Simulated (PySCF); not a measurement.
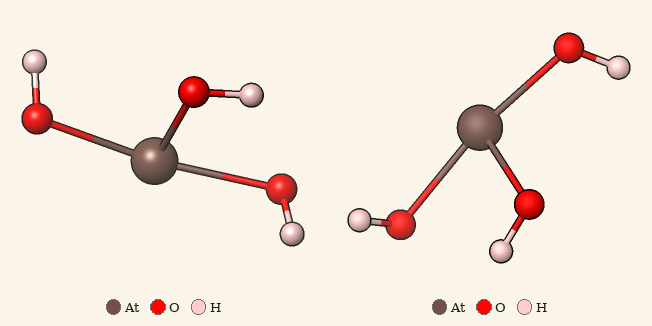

The same structure drawn twice, from different directions.

Computed geometry: PBE0/def2-SVP with core potentials optimisation.

Question: Count the atoms of each element.

Answer: AtH3O3, 7 atoms: 1 astatine, 3 hydrogen and 3 oxygen.

Question: How many sets of symmetry-equivalent atoms are there?

Answer: 7: 1 At, 1 O, 1 O, 1 O, 1 H, 1 H, 1 H.

Question: Count the bonded pairs by element.

Answer: 3 At–O, 3 O–H. Sticks follow a distance rule.

More results for the same structure follow; atom numbers are the same in all pictures, views and colours differ.

## Electronic properties

Properties computed with RKS-based PBE0, At def2-SVP with ECP60, O def2-SVP, H def2-SVP; scalar-relativistic core potentials; density fitting (PySCF 2.14.0).

What does the calculation give?

- dipole moment: 1.78 D
- HOMO energy (Kohn–Sham orbital): −7.32 eV
- LUMO energy (Kohn–Sham orbital): −2.62 eV
- HOMO–LUMO gap: 4.69 eV
- mean static polarisability: 46.5 bohr³
- ideal-gas entropy at 298 K (rigid rotor, harmonic): 341.4 J/(mol K)
- harmonic zero-point energy: 105.3 kJ/mol

## Vibrations

Harmonic vibrations computed with RKS-based PBE0, At def2-SVP with ECP60, O def2-SVP, H def2-SVP; scalar-relativistic core potentials; density fitting (PySCF 2.14.0) at a stationary point of the same level.

Question: List the wavenumbers.

Answer: 15 modes: 139, 166, 194, 314, 351, 501, 512, 546, 562, 866, 916, 1106, 3733, 3846, 3848 cm⁻¹.

## Thermal motion

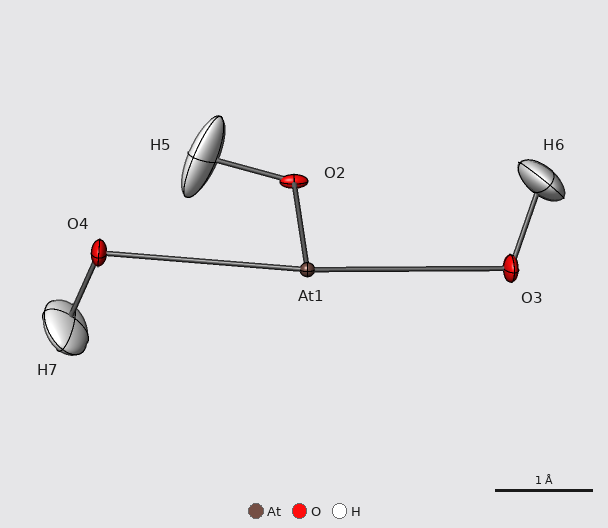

Displacement ellipsoids at the 50 % level, from the internal vibrations of the free molecule (harmonic, no overall translation or rotation; no half-axis is drawn under 0.075 Å). Vibrations computed with RKS-based PBE0, At def2-SVP with ECP60, O def2-SVP, H def2-SVP; scalar-relativistic core potentials; density fitting (PySCF 2.14.0). Temperature: 400 K.

Question: Which atom moves most?

Answer: H6, with U_eq = 0.0599 Å².

Question: Does H6 move more along its bond or across it?

Answer: Across it: the root-mean-square amplitude is 0.110 Å along the bond and up to 0.370 Å across, since bending and torsion are softer than stretching.

Give the displacement parameters, one line for each set of equivalent atoms.

| atom | U_eq (Å²) | rms amplitudes (Å) |
| --- | --- | --- |
| At1 | 0.00017 | 0.008, 0.013, 0.017 |
| O2 | 0.0042 | 0.036, 0.050, 0.094 |
| O3 | 0.0083 | 0.049, 0.093, 0.118 |
| O4 | 0.0083 | 0.051, 0.091, 0.118 |
| H5 | 0.0421 | 0.092, 0.173, 0.297 |
| H6 | 0.0599 | 0.095, 0.185, 0.370 |
| H7 | 0.0409 | 0.096, 0.184, 0.282 |

## Charges

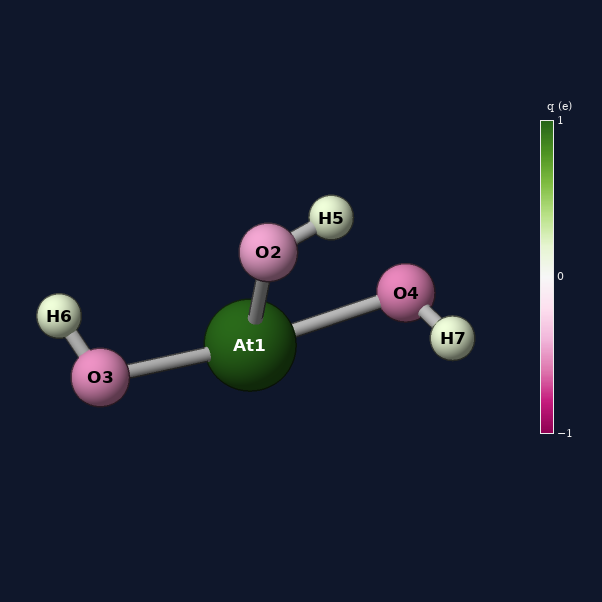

Atoms are coloured by their Mulliken charges. Method: RKS-based PBE0, At def2-SVP with ECP60, O def2-SVP, H def2-SVP; scalar-relativistic core potentials; density fitting (PySCF 2.14.0).

Question: Which atom carries the highest charge (most positive or least negative)?

Answer: At1 (0.99 e).

Question: And the lowest?

Answer: O4 (−0.56 e).

Give the Mulliken charges atom by atom.

```csv
atom,value (e)
At1,0.99
O2,−0.46
O3,−0.53
O4,−0.56
H5,0.19
H6,0.19
H7,0.18
```

Mulliken values depend strongly on the basis set and can even reverse the polarity of a bond.

Timing: the PySCF run behind this (7 atoms in its input) took 97 s of wall time on 2 threads of AMD EPYC 9R45 (Zen 5). The host was shared with other jobs.
